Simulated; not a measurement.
Co₂Ru (Fm-3m, No. 225): the end point of a relaxation with the program, DFT PBE, scalar-relativistic, plane waves, PAW; the starting structure was generated, so it need not be a known form of this composition.

```cif
data_structure
_symmetry_space_group_name_H-M 'Fm-3m'
_symmetry_Int_Tables_number 225
_cell_length_a 5.5418
_cell_length_b 5.5418
_cell_length_c 5.5418
_cell_angle_alpha 90.000
_cell_angle_beta 90.000
_cell_angle_gamma 90.000
_cell_volume 170.20
loop_
_atom_site_label
_atom_site_type_symbol
_atom_site_symmetry_multiplicity
_atom_site_Wyckoff_symbol
_atom_site_fract_x
_atom_site_fract_y
_atom_site_fract_z
_atom_site_occupancy
Co1 Co 8 c 0.25000 0.75000 0.75000 1
Ru1 Ru 4 a 0.00000 0.00000 0.00000 1
```

Question: What will a projected-potential map along [110] show? Computed as the sum of neutral-atom potentials (tabulated electron scattering factors, B = 0.5 Å²) projected along the beam and smoothed by 0.25 Å; brighter is more positive. The display is stretched by a gamma of 0.7; percentages refer to the linear signal.

Answer: The columns repeat on a centred rectangular net of 3.92 × 5.54 Å (plane group c2mm). The brightest columns hold 1 Ru per repeat; in falling brightness follow 1 Co (about 70 %). Brightness is counted from the darkest point of the image. The closest visible columns (Co and Ru) are 1.39 Å apart in projection. Along the beam the structure repeats every 3.92 Å (by the cell; the image doesn't show it).

| column | atoms along the beam per repeat | peak brightness |
| --- | --- | --- |
| Ru | 1 Ru | 100 % |
| Co | 1 Co | 70 % |

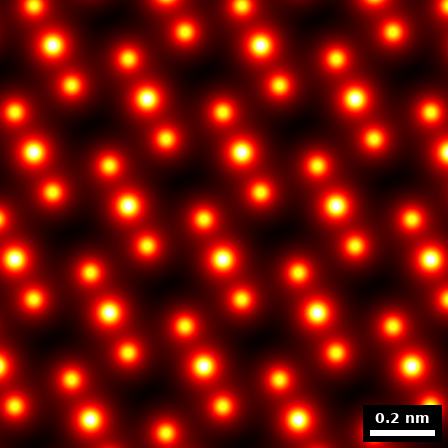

The simulated image.

Question: What mean inner potential do neutral atoms give for this crystal?

Answer: About 26 V (the sum of the forward scattering factors over the cell volume; bonding usually lowers the true value).

Timing: the PBE cell relaxation behind this (3 atoms in its input) needed 2.4 min of wall time on one thread of Intel Xeon at 2.5 GHz (Skylake/Cascade Lake), with a peak memory of 0.54 GiB. The command was `dft run input.yaml --threads 1 --pin off --max-ram 2560MiB --backend cpu --events-out ev --progress --plain --runs-dir out`. The host was shared, so the time is rough. The program was a development build.
